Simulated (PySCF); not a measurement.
# Run report: C6H10AlN, NMR shielding calculation

The run: NMR shielding calculation of C6H10AlN, SMILES [CH3][AlH2-][n+]1ccccc1. Method and program: GIAO PBE0/pcSseg-1 NMR shielding, non-relativistic, gas phase (PySCF 2.14.0).

The geometry comes from this level: GFN2-xTB, MD frame at 625 fs, 300 K. It belongs to a series of runs on one base structure; here: MD frame at 625 fs, 300 K. Figures and captions count atoms from 1; the log counts them from 0 in places.

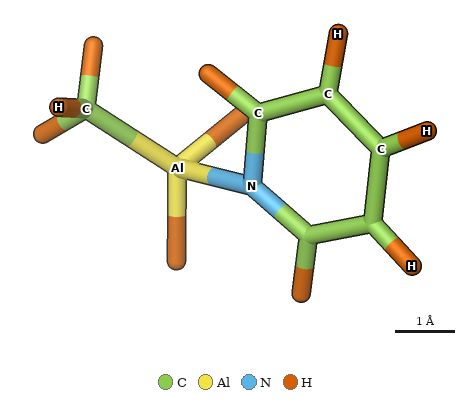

**Figure 1.** The structure as given in the input (stick view, seen at a tilt). Sticks mark near contacts. Bond lengths as drawn: Al–C 1.98 Å, Al–H 1.57 to 1.67 Å, Al–N 2.04 Å, C–C 1.35 to 1.41 Å, C–H 1.04 to 1.15 Å and C–N 1.31 to 1.36 Å.

**Input**
```
{"job": {"kind": "nmr", "xc": "PBE0", "basis": "pcSseg-1", "pop": false}, "charge": 0, "multiplicity": 1}
C      3.093700    -0.872500     1.028300
Al     1.438400    -1.962300     1.083400
N     -0.015300    -1.017900     0.002000
C      0.051700     0.245200     0.513200
C     -1.126000     1.026500     0.478400
C     -2.207200     0.642500    -0.228600
C     -2.243200    -0.622600    -0.780300
C     -1.129000    -1.394600    -0.567700
H      3.165900    -0.252800     1.941400
H      3.465000    -0.177300     0.259600
H      3.805600    -1.707900     1.078500
H      1.220800    -3.432600     0.319500
H      0.567500    -1.745200     2.375100
H      1.023000     0.533500     0.967500
H     -1.155100     1.974100     1.026800
H     -2.995200     1.365900    -0.330600
H     -3.060000    -0.899000    -1.364800
H     -1.123800    -2.503000    -0.870500
```

The first line tells a small driver script what to run in PySCF; the rest is the geometry in Å.

Launched with:
```bash
OMP_NUM_THREADS=1 python <driver script> task.json out
```

**What the program printed**
```
coarse grid: 15408 points
cycle   1  E = -531.2052150805  dE =  1.069e+00  |g| = 4.476e-01  |ddm| = 3.866e+00
cycle   2  E = -531.1935131958  dE =  1.170e-02  |g| = 5.064e-01  |ddm| = 8.854e-01
cycle   3  E = -531.2603275545  dE = -6.681e-02  |g| = 7.182e-02  |ddm| = 4.714e-01
cycle   4  E = -531.2613169308  dE = -9.894e-04  |g| = 4.642e-02  |ddm| = 1.228e-01
cycle   5  E = -531.2618919471  dE = -5.750e-04  |g| = 9.638e-03  |ddm| = 4.669e-02
cycle   6  E = -531.2619098772  dE = -1.793e-05  |g| = 3.946e-03  |ddm| = 9.590e-03
cycle   7  E = -531.2619131869  dE = -3.310e-06  |g| = 7.870e-04  |ddm| = 3.408e-03
final grid: 143856 points
cycle   8  E = -531.3067365907  dE = -3.233e-05  |g| = 6.959e-03  |ddm| = 3.559e-02
cycle   9  E = -531.3067337586  dE =  2.832e-06  |g| = 7.800e-03  |ddm| = 1.312e-02
cycle  10  E = -531.3067493583  dE = -1.560e-05  |g| = 6.956e-04  |ddm| = 6.766e-03
cycle  11  E = -531.3067494625  dE = -1.042e-07  |g| = 3.086e-04  |ddm| = 8.597e-04
cycle  12  E = -531.3067494856  dE = -2.307e-08  |g| = 8.915e-05  |ddm| = 3.268e-04
cycle  13  E = -531.3067494875  dE = -1.910e-09  |g| = 3.154e-05  |ddm| = 1.056e-04
cycle  14  E = -531.3067494878  dE = -2.456e-10  |g| = 9.236e-06  |ddm| = 3.528e-05
```

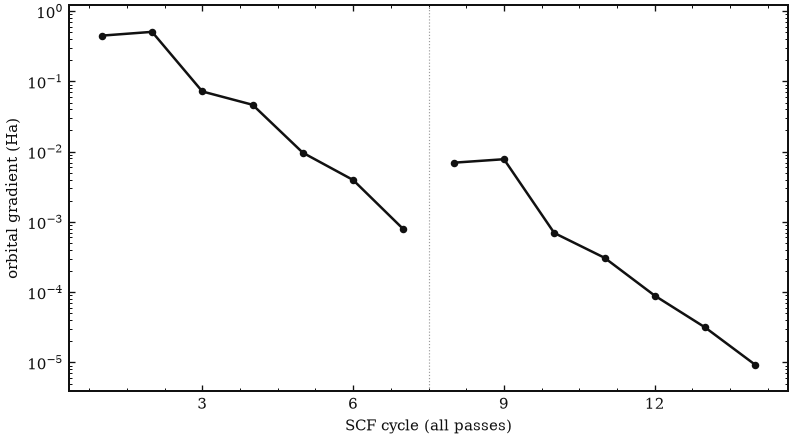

**Figure 2.** Convergence of the self-consistent field: orbital gradient against the SCF cycle. The dotted line marks the change from a coarse to the final integration grid. The first 7 cycles use a coarse grid, the final grid takes over at cycle 8, and the field converges after 14 cycles in all.

```
converged SCF energy = -531.3067494878

GIAO shielding tensors (ppm)
atom      isotropic    diamagn.    paramagn.     s11        s22        s33       span
  0 C      198.903     249.688     -50.784    189.151    197.294    210.265     21.114
  1 Al     417.003     795.926    -378.923    378.643    407.620    464.746     86.103
  2 N      -34.779     332.439    -367.218   -234.823   -148.318    278.804    513.627
  3 C       17.651     256.380    -238.729    -97.404     -0.278    150.635    248.039
  4 C       55.105     257.382    -202.277    -54.060     43.849    175.527    229.586
  5 C       44.463     255.777    -211.314    -72.694     21.353    184.728    257.422
  6 C       63.499     258.364    -194.865    -45.059     50.185    185.371    230.431
  7 C       36.284     247.277    -210.993    -59.578     15.552    152.877    212.455
  8 H       31.409      29.352       2.057     27.474     28.262     38.492     11.019
  9 H       31.549      30.980       0.569     27.792     28.484     38.372     10.580
 10 H       31.813      26.496       5.318     26.960     28.973     39.508     12.548
 11 H       26.366      29.087      -2.721     22.486     26.015     30.597      8.110
 12 H       27.512      30.018      -2.506     24.332     26.755     31.448      7.116
 13 H       20.882      33.518     -12.636     14.999     18.392     29.256     14.257
 14 H       23.982      31.606      -7.624     20.310     24.352     27.283      6.973
 15 H       23.707      30.581      -6.874     20.491     23.708     26.924      6.433
 16 H       24.607      31.536      -6.930     22.015     24.013     27.792      5.777
 17 H       22.081      28.146      -6.065     16.688     23.634     25.921      9.233
```

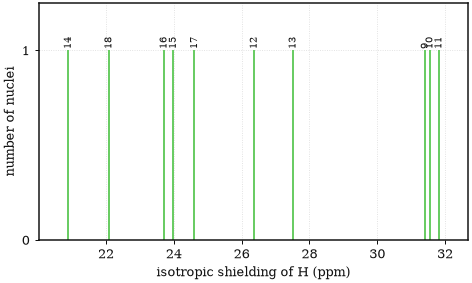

**Figure 3.** Isotropic shieldings of the hydrogen nuclei in this fixed geometry, labelled by atom number; shielding grows to the right, so chemical shift grows to the left. The least shielded is H14 (20.9 ppm), the most shielded H11 (31.8 ppm).

**Summary**

- outcome: converged
- total energy: −531.306749 hartree
- HOMO: −6.90 eV
- LUMO: −2.00 eV
- dipole moment: 5.99 D
- isotropic shielding, C: 17.7 to 198.9 ppm
- isotropic shielding, Al: 417.0 ppm
- isotropic shielding, N: −34.8 ppm
- isotropic shielding, H: 20.9 to 31.8 ppm
- hardware: 1 CPU thread, shared host
- wall time: 68 s
- peak memory: 0.87 GiB

Hardware: one thread of AMD EPYC. The machine was shared with other jobs.
